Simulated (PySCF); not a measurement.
# CH8B2OSi: NMR shifts at several levels of theory, part 2 of 2

PySCF 2.14.0. Atoms count from 0.

## (8) Shielding tensors: OPBE/pcSseg-2

The job: settings as JSON, then the geometry in Å.

```
{"job": {"kind": "nmr", "xc": "OPBE", "basis": "pcSseg-2", "pop": false}, "charge": 0, "multiplicity": 1}
B      2.474595     1.137933     0.647321
O      1.465434     0.269966     0.613450
B      0.434017    -0.589122     0.560309
C     -0.631521    -0.486410    -0.572721
Si    -2.092533     0.580608    -0.021772
H      3.508777     0.849385     0.087092
H      2.322332     2.185865     1.234707
H      0.355804    -1.407570     1.451720
H     -0.225328    -0.026644    -1.488928
H     -1.049296    -1.476848    -0.816303
H     -1.635933     1.972560     0.276420
H     -3.124901     0.638514    -1.101478
H     -2.724161     0.016134     1.209754
```

With the program's defaults for keys left out, this is: GIAO OPBE/pcSseg-2 NMR shielding, non-relativistic, gas phase.

Standard output:

```text
coarse grid: 10928 points
cycle   1  E = -457.2203992297  dE =  1.326e-01  |g| = 7.262e-01  |ddm| = 2.443e+00
cycle   2  E = -456.7573518103  dE =  4.630e-01  |g| = 1.623e+00  |ddm| = 1.248e+00
cycle   3  E = -457.3184366682  dE = -5.611e-01  |g| = 2.368e-01  |ddm| = 9.263e-01
cycle   4  E = -457.3291805545  dE = -1.074e-02  |g| = 9.409e-02  |ddm| = 1.807e-01
cycle   5  E = -457.3313093174  dE = -2.129e-03  |g| = 2.287e-02  |ddm| = 7.708e-02
cycle   6  E = -457.3314589083  dE = -1.496e-04  |g| = 7.791e-03  |ddm| = 2.840e-02
cycle   7  E = -457.3314744745  dE = -1.557e-05  |g| = 1.876e-03  |ddm| = 8.228e-03
cycle   8  E = -457.3314753815  dE = -9.071e-07  |g| = 5.096e-04  |ddm| = 2.145e-03
final grid: 99736 points
cycle   9  E = -457.3383944553  dE = -2.780e-04  |g| = 2.256e-02  |ddm| = 1.006e-01
cycle  10  E = -457.3381049930  dE =  2.895e-04  |g| = 4.535e-02  |ddm| = 3.776e-02
cycle  11  E = -457.3384854602  dE = -3.805e-04  |g| = 4.985e-03  |ddm| = 2.124e-02
cycle  12  E = -457.3384912873  dE = -5.827e-06  |g| = 1.390e-03  |ddm| = 6.328e-03
cycle  13  E = -457.3384917785  dE = -4.912e-07  |g| = 3.757e-04  |ddm| = 1.360e-03
cycle  14  E = -457.3384918170  dE = -3.849e-08  |g| = 9.114e-05  |ddm| = 3.834e-04
cycle  15  E = -457.3384918190  dE = -2.031e-09  |g| = 2.059e-05  |ddm| = 9.596e-05
cycle  16  E = -457.3384918192  dE = -1.367e-10  |g| = 5.012e-06  |ddm| = 2.619e-05
converged SCF energy = -457.3384918192

GIAO shielding tensors (ppm)
atom      isotropic    diamagn.    paramagn.     s11        s22        s33       span
  0 B       57.941     197.450    -139.509     15.329     54.481    104.012     88.683
  1 O       -1.206     407.577    -408.783   -128.719     25.290     99.810    228.529
  2 B       56.574     199.937    -143.363      4.473     65.411     99.838     95.365
  3 C      176.712     249.900     -73.189    161.419    171.432    197.284     35.865
  4 Si     427.892     879.203    -451.311    401.267    416.124    466.286     65.019
  5 H       25.643      28.713      -3.071     25.105     25.548     26.275      1.170
  6 H       25.646      29.890      -4.244     25.022     25.344     26.574      1.552
  7 H       25.573      28.925      -3.352     23.738     24.413     28.568      4.831
  8 H       30.510      32.035      -1.524     27.094     28.263     36.174      9.081
  9 H       30.183      29.708       0.475     26.717     27.735     36.098      9.381
 10 H       27.311      30.158      -2.847     24.082     25.960     31.892      7.810
 11 H       27.098      28.192      -1.095     24.372     24.984     31.937      7.565
 12 H       27.124      28.839      -1.715     24.411     25.293     31.668      7.257
```

It took 80 s on 1 thread of Arm Neoverse N1, shared host; peak memory 0.94 GiB.

This run: δ C3 7.7, B2 41.2, B0 39.8, O1 330.4, H7 5.63, H5 5.55 ppm (means over like atoms).

## (9) Shielding tensors: KT2/pcSseg-2

The job, as its differences from that of step 8:

```diff
@@ -1,2 +1,2 @@
-{"job": {"kind": "nmr", "xc": "OPBE", "basis": "pcSseg-2", "pop": false}, "charge": 0, "multiplicity": 1}
+{"job": {"kind": "nmr", "xc": "KT2", "basis": "pcSseg-2", "pop": false}, "charge": 0, "multiplicity": 1}
 B      2.474595     1.137933     0.647321
```

With the program's defaults for keys left out, this is: GIAO KT2/pcSseg-2 NMR shielding, non-relativistic, gas phase.

Standard output:

```text
coarse grid: 10928 points
cycle   1  E = -462.6345014097  dE =  1.959e-01  |g| = 8.365e-01  |ddm| = 3.188e+00
cycle   2  E = -461.9196151541  dE =  7.149e-01  |g| = 1.959e+00  |ddm| = 1.364e+00
cycle   3  E = -462.7585934158  dE = -8.390e-01  |g| = 2.669e-01  |ddm| = 1.086e+00
cycle   4  E = -462.7717430932  dE = -1.315e-02  |g| = 1.264e-01  |ddm| = 2.293e-01
cycle   5  E = -462.7756791675  dE = -3.936e-03  |g| = 2.654e-02  |ddm| = 1.023e-01
cycle   6  E = -462.7758790184  dE = -1.999e-04  |g| = 9.508e-03  |ddm| = 3.348e-02
cycle   7  E = -462.7759026990  dE = -2.368e-05  |g| = 2.201e-03  |ddm| = 1.133e-02
cycle   8  E = -462.7759039935  dE = -1.294e-06  |g| = 6.085e-04  |ddm| = 2.877e-03
final grid: 99736 points
cycle   9  E = -462.8083797389  dE = -3.186e-04  |g| = 1.142e-02  |ddm| = 3.377e-01
cycle  10  E = -462.8083728786  dE =  6.860e-06  |g| = 9.851e-03  |ddm| = 1.356e-02
cycle  11  E = -462.8083893668  dE = -1.649e-05  |g| = 3.629e-03  |ddm| = 9.594e-03
cycle  12  E = -462.8083927029  dE = -3.336e-06  |g| = 7.154e-04  |ddm| = 2.554e-03
cycle  13  E = -462.8083928098  dE = -1.069e-07  |g| = 3.029e-04  |ddm| = 6.422e-04
cycle  14  E = -462.8083928249  dE = -1.510e-08  |g| = 9.751e-05  |ddm| = 1.984e-04
cycle  15  E = -462.8083928276  dE = -2.711e-09  |g| = 1.036e-05  |ddm| = 9.233e-05
cycle  16  E = -462.8083928276  dE = -2.990e-11  |g| = 2.130e-06  |ddm| = 1.410e-05
converged SCF energy = -462.8083928276

GIAO shielding tensors (ppm)
atom      isotropic    diamagn.    paramagn.     s11        s22        s33       span
  0 B       58.778     195.879    -137.101     16.012     57.865    102.457     86.446
  1 O      -12.633     392.806    -405.439   -142.867     12.828     92.140    235.007
  2 B       57.754     197.586    -139.832      6.082     68.431     98.749     92.667
  3 C      173.594     249.324     -75.731    157.742    167.070    195.968     38.226
  4 Si     430.716     880.744    -450.028    402.784    420.378    468.985     66.201
  5 H       25.749      28.007      -2.258     25.020     25.746     26.481      1.461
  6 H       25.750      29.253      -3.503     24.930     25.597     26.723      1.793
  7 H       25.654      27.870      -2.216     23.912     24.342     28.709      4.797
  8 H       30.551      32.411      -1.860     27.209     28.418     36.025      8.816
  9 H       30.240      30.355      -0.115     26.824     27.961     35.937      9.113
 10 H       27.289      29.284      -1.995     24.058     25.896     31.913      7.855
 11 H       27.077      27.815      -0.738     24.330     24.944     31.956      7.626
 12 H       27.099      28.282      -1.183     24.369     25.249     31.680      7.311
```

Wall time 77 s (1 thread of Arm Neoverse N1, shared host); peak memory 0.94 GiB.

This run: δ C3 8.7, B2 40.5, B0 39.5, O1 337.0, H7 5.52, H5 5.43 ppm (means over like atoms).

## (10) Nuclear shieldings: KT3/pcSseg-2

The job, as its differences from that of step 9:

```diff
@@ -1,2 +1,2 @@
-{"job": {"kind": "nmr", "xc": "KT2", "basis": "pcSseg-2", "pop": false}, "charge": 0, "multiplicity": 1}
+{"job": {"kind": "nmr", "xc": "KT3", "basis": "pcSseg-2", "pop": false}, "charge": 0, "multiplicity": 1}
 B      2.474595     1.137933     0.647321
```

Level: GIAO KT3/pcSseg-2 NMR shielding, non-relativistic, gas phase.

Standard output:

```text
coarse grid: 10928 points
cycle   1  E = -462.2204993191  dE =  1.706e-01  |g| = 8.343e-01  |ddm| = 2.950e+00
cycle   2  E = -461.5287664511  dE =  6.917e-01  |g| = 1.928e+00  |ddm| = 1.424e+00
cycle   3  E = -462.3457783553  dE = -8.170e-01  |g| = 2.633e-01  |ddm| = 1.120e+00
cycle   4  E = -462.3585682004  dE = -1.279e-02  |g| = 1.242e-01  |ddm| = 2.239e-01
cycle   5  E = -462.3623796129  dE = -3.811e-03  |g| = 2.586e-02  |ddm| = 9.890e-02
cycle   6  E = -462.3625720909  dE = -1.925e-04  |g| = 9.126e-03  |ddm| = 3.231e-02
cycle   7  E = -462.3625939998  dE = -2.191e-05  |g| = 1.997e-03  |ddm| = 1.055e-02
cycle   8  E = -462.3625950596  dE = -1.060e-06  |g| = 5.523e-04  |ddm| = 2.533e-03
final grid: 99736 points
cycle   9  E = -462.3912393010  dE = -3.078e-04  |g| = 1.360e-02  |ddm| = 2.119e-01
cycle  10  E = -462.3911892390  dE =  5.006e-05  |g| = 1.982e-02  |ddm| = 1.385e-02
cycle  11  E = -462.3912508747  dE = -6.164e-05  |g| = 6.338e-03  |ddm| = 1.090e-02
cycle  12  E = -462.3912580239  dE = -7.149e-06  |g| = 5.124e-04  |ddm| = 3.113e-03
cycle  13  E = -462.3912580957  dE = -7.183e-08  |g| = 1.620e-04  |ddm| = 7.659e-04
cycle  14  E = -462.3912581027  dE = -6.991e-09  |g| = 5.718e-05  |ddm| = 1.965e-04
cycle  15  E = -462.3912581037  dE = -9.169e-10  |g| = 1.184e-05  |ddm| = 6.288e-05
converged SCF energy = -462.3912581037

GIAO shielding tensors (ppm)
atom      isotropic    diamagn.    paramagn.     s11        s22        s33       span
  0 B       60.527     195.621    -135.094     20.381     58.571    102.628     82.247
  1 O        3.193     396.018    -392.826   -120.872     27.663    102.787    223.659
  2 B       58.598     197.733    -139.135      8.191     68.945     98.657     90.466
  3 C      173.163     248.450     -75.287    158.516    166.890    194.083     35.567
  4 Si     432.554     879.869    -447.315    406.076    421.218    470.367     64.291
  5 H       26.052      28.315      -2.263     25.331     25.969     26.855      1.524
  6 H       26.055      29.580      -3.524     25.253     25.877     27.036      1.783
  7 H       25.956      28.426      -2.470     24.289     24.666     28.912      4.623
  8 H       30.766      32.399      -1.633     27.535     28.613     36.149      8.613
  9 H       30.446      30.183       0.263     27.145     28.136     36.058      8.912
 10 H       27.603      29.907      -2.305     24.439     26.257     32.111      7.672
 11 H       27.397      28.130      -0.734     24.700     25.304     32.186      7.485
 12 H       27.423      28.744      -1.321     24.749     25.609     31.911      7.162
```

Wall time 74 s (1 thread of Arm Neoverse N1, shared host); peak memory 0.96 GiB.

This run: δ C3 8.1, B2 40.0, B0 38.1, O1 320.6, H7 5.40, H5 5.30 ppm (means over like atoms).

## (11) Shielding tensors: B97-D/pcSseg-2

The job, as its differences from that of step 10:

```diff
@@ -1,2 +1,2 @@
-{"job": {"kind": "nmr", "xc": "KT3", "basis": "pcSseg-2", "pop": false}, "charge": 0, "multiplicity": 1}
+{"job": {"kind": "nmr", "xc": "B97-D", "basis": "pcSseg-2", "pop": false}, "charge": 0, "multiplicity": 1}
 B      2.474595     1.137933     0.647321
```

Level: GIAO B97-D/pcSseg-2 NMR shielding, non-relativistic, gas phase.

Standard output:

```text
coarse grid: 10928 points
cycle   1  E = -457.2185156107  dE =  1.495e-01  |g| = 8.455e-01  |ddm| = 2.432e+00
cycle   2  E = -456.5451207469  dE =  6.734e-01  |g| = 1.934e+00  |ddm| = 1.333e+00
cycle   3  E = -457.3414520985  dE = -7.963e-01  |g| = 2.807e-01  |ddm| = 1.046e+00
cycle   4  E = -457.3558945367  dE = -1.444e-02  |g| = 1.247e-01  |ddm| = 2.110e-01
cycle   5  E = -457.3596339701  dE = -3.739e-03  |g| = 2.672e-02  |ddm| = 9.643e-02
cycle   6  E = -457.3598369120  dE = -2.029e-04  |g| = 9.759e-03  |ddm| = 3.189e-02
cycle   7  E = -457.3598615791  dE = -2.467e-05  |g| = 2.162e-03  |ddm| = 1.054e-02
cycle   8  E = -457.3598628051  dE = -1.226e-06  |g| = 5.762e-04  |ddm| = 2.566e-03
final grid: 99736 points
cycle   9  E = -457.3665614777  dE = -1.798e-04  |g| = 6.650e-03  |ddm| = 7.035e-02
cycle  10  E = -457.3665586347  dE =  2.843e-06  |g| = 6.055e-03  |ddm| = 1.273e-02
cycle  11  E = -457.3665675332  dE = -8.899e-06  |g| = 2.433e-03  |ddm| = 7.164e-03
cycle  12  E = -457.3665687273  dE = -1.194e-06  |g| = 8.727e-04  |ddm| = 1.505e-03
cycle  13  E = -457.3665688643  dE = -1.371e-07  |g| = 1.910e-04  |ddm| = 5.183e-04
cycle  14  E = -457.3665688706  dE = -6.291e-09  |g| = 7.261e-05  |ddm| = 1.810e-04
cycle  15  E = -457.3665688720  dE = -1.400e-09  |g| = 1.597e-05  |ddm| = 7.223e-05
cycle  16  E = -457.3665688721  dE = -7.140e-11  |g| = 3.114e-06  |ddm| = 1.739e-05
converged SCF energy = -457.3665688721

GIAO shielding tensors (ppm)
atom      isotropic    diamagn.    paramagn.     s11        s22        s33       span
  0 B       57.258     194.924    -137.665     15.843     54.640    101.292     85.449
  1 O        1.658     406.185    -404.528   -126.170     27.057    104.086    230.255
  2 B       54.897     196.680    -141.783      2.581     65.202     96.909     94.328
  3 C      170.607     248.757     -78.150    155.404    164.603    191.813     36.409
  4 Si     413.099     878.698    -465.599    385.633    401.300    452.362     66.729
  5 H       26.018      28.987      -2.970     25.392     25.892     26.769      1.377
  6 H       26.020      29.917      -3.897     25.318     25.723     27.019      1.701
  7 H       25.934      29.313      -3.379     24.222     24.755     28.824      4.602
  8 H       30.844      32.284      -1.440     27.725     28.769     36.038      8.313
  9 H       30.508      30.319       0.189     27.354     28.239     35.931      8.578
 10 H       27.566      29.835      -2.269     24.425     26.255     32.017      7.592
 11 H       27.360      28.234      -0.874     24.698     25.285     32.098      7.400
 12 H       27.385      28.773      -1.388     24.733     25.598     31.824      7.091
```

Run time: 78 s. Hardware: 1 thread of Arm Neoverse N1, shared host; peak memory 0.94 GiB.

Key values: δ C3 8.4, B2 41.5, B0 39.1, O1 323.5, H7 5.46, H5 5.38 ppm (means over like atoms).

## (12) Shielding tensors: B3LYP/pcSseg-2

The job, as its differences from that of step 11:

```diff
@@ -1,2 +1,2 @@
-{"job": {"kind": "nmr", "xc": "B97-D", "basis": "pcSseg-2", "pop": false}, "charge": 0, "multiplicity": 1}
+{"job": {"kind": "nmr", "xc": "B3LYP", "basis": "pcSseg-2", "pop": false}, "charge": 0, "multiplicity": 1}
 B      2.474595     1.137933     0.647321
```

Level: GIAO B3LYP/pcSseg-2 NMR shielding, non-relativistic, gas phase.

Standard output:

```text
coarse grid: 10928 points
cycle   1  E = -457.4151511133  dE =  1.851e-01  |g| = 7.516e-01  |ddm| = 2.390e+00
cycle   2  E = -457.1594372144  dE =  2.557e-01  |g| = 1.359e+00  |ddm| = 9.556e-01
cycle   3  E = -457.5155675175  dE = -3.561e-01  |g| = 1.607e-01  |ddm| = 6.590e-01
cycle   4  E = -457.5199811391  dE = -4.414e-03  |g| = 6.284e-02  |ddm| = 1.067e-01
cycle   5  E = -457.5209419985  dE = -9.609e-04  |g| = 1.074e-02  |ddm| = 4.494e-02
cycle   6  E = -457.5209719797  dE = -2.998e-05  |g| = 2.839e-03  |ddm| = 1.170e-02
cycle   7  E = -457.5209740104  dE = -2.031e-06  |g| = 5.183e-04  |ddm| = 3.292e-03
final grid: 99736 points
cycle   8  E = -457.5305841031  dE = -8.170e-05  |g| = 4.321e-03  |ddm| = 5.096e-02
cycle   9  E = -457.5305811391  dE =  2.964e-06  |g| = 5.423e-03  |ddm| = 6.209e-03
cycle  10  E = -457.5305883993  dE = -7.260e-06  |g| = 4.740e-04  |ddm| = 3.440e-03
cycle  11  E = -457.5305884273  dE = -2.804e-08  |g| = 3.027e-04  |ddm| = 4.900e-04
cycle  12  E = -457.5305884435  dE = -1.620e-08  |g| = 9.604e-05  |ddm| = 1.860e-04
cycle  13  E = -457.5305884451  dE = -1.604e-09  |g| = 1.645e-05  |ddm| = 5.422e-05
cycle  14  E = -457.5305884452  dE = -6.708e-11  |g| = 3.154e-06  |ddm| = 1.632e-05
converged SCF energy = -457.5305884452

GIAO shielding tensors (ppm)
atom      isotropic    diamagn.    paramagn.     s11        s22        s33       span
  0 B       53.538     192.686    -139.148      7.863     51.176    101.576     93.713
  1 O       -5.968     405.106    -411.073   -144.468     23.852    102.713    247.180
  2 B       50.867     193.941    -143.074     -6.012     61.523     97.088    103.100
  3 C      170.093     247.143     -77.051    153.678    164.186    192.414     38.736
  4 Si     402.359     877.174    -474.815    374.622    390.391    442.064     67.442
  5 H       26.014      28.997      -2.983     25.354     25.892     26.796      1.441
  6 H       26.017      29.766      -3.748     25.283     25.705     27.064      1.781
  7 H       25.937      29.400      -3.463     24.232     24.726     28.853      4.621
  8 H       30.883      32.072      -1.189     27.776     28.748     36.125      8.350
  9 H       30.532      30.415       0.118     27.414     28.195     35.987      8.573
 10 H       27.563      29.358      -1.795     24.369     26.219     32.101      7.732
 11 H       27.380      28.041      -0.662     24.664     25.269     32.206      7.542
 12 H       27.384      28.478      -1.094     24.670     25.567     31.914      7.245
```

Wall time 58 s (1 thread of Arm Neoverse N1, shared host); peak memory 1.2 GiB.

In short: δ C3 9.1, B2 45.5, B0 42.9, O1 331.8, H7 5.45, H5 5.37 ppm (means over like atoms).

## (13) Comparing the runs: NMR shifts

Shifts (ppm) of some atoms, chosen among heavy atoms and hydrogens apart, means over like atoms, with basis size and wall time:

```tsv
run	C3	H7	H5	B2	B0	O1	Si4	functions	time
HF/pcSseg-2	6.5	5.07	5.00	46.2	42.3	257.9	-65.0	299	33 s
LDA/pcSseg-2	10.2	5.81	5.78	45.9	46.4	379.3	-88.4	299	63 s
PBE/pcSseg-2	9.3	5.66	5.59	43.3	41.9	354.2	-80.9	299	74 s
BLYP/pcSseg-2	9.9	5.55	5.47	43.7	41.2	350.3	-82.0	299	74 s
BP86/pcSseg-2	9.1	5.63	5.55	43.0	41.3	347.9	-79.8	299	75 s
OPBE/pcSseg-2	7.7	5.63	5.55	41.2	39.8	330.4	-72.3	299	80 s
KT2/pcSseg-2	8.7	5.52	5.43	40.5	39.5	337.0	-79.7	299	77 s
KT3/pcSseg-2	8.1	5.40	5.30	40.0	38.1	320.6	-74.3	299	74 s
B97-D/pcSseg-2	8.4	5.46	5.38	41.5	39.1	323.5	-76.5	299	78 s
B3LYP/pcSseg-2	9.1	5.45	5.37	45.5	42.9	331.8	-77.8	299	58 s
```

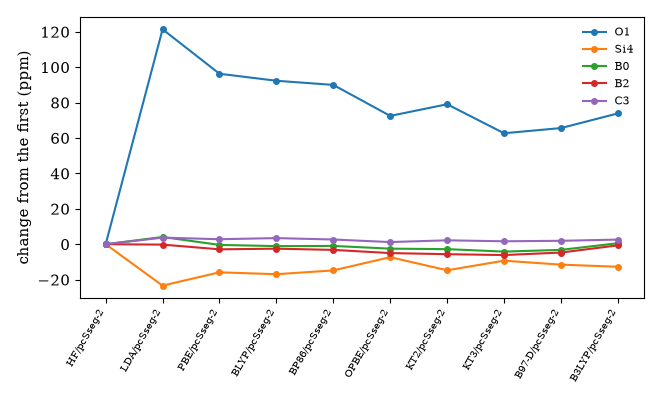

How five of the tabulated atoms move from run to run.

## (14) Results

This closing draws on all 2 parts.

| quantity | value |
| --- | --- |
| point group | C1 |
| rotational constants (main isotopes) | 9.40, 1.73, 1.59 GHz |
| 13C shifts against TMS (HF/pcSseg-2) | 6.5 ppm |
| 1H shifts against TMS (HF/pcSseg-2, means over atoms taken as alike) | 5.07, 5.00, 3.77, 0.42 ppm |
| 11B shifts against BF3·OEt2 (HF/pcSseg-2) | 46.2, 42.3 ppm |
| 17O shifts against H2O (HF/pcSseg-2) | 257.9 ppm |
| 29Si shifts against TMS (HF/pcSseg-2) | -65.0 ppm |
| range of the shift of O1 | 257.9 to 379.3 ppm |

Single values in the summary come from the first run of each kind that ended normally (HF/pcSseg-2), which need not be the best level. Relaxing lowered the energy by 0.191 eV in 5 steps; the close pair that moved most is B0–H5, from 1.157 to 1.211 Å. No frequency check was run at this level, so the end point may be a saddle. At HF/pcSseg-2: The widest tensor belongs to O1: span 224 ppm, with a paramagnetic part of -354 ppm. In ppm, O1 moves most: its shift spreads over 121.4 ppm, from 257.9 (HF/pcSseg-2) to 379.3 (LDA/pcSseg-2).
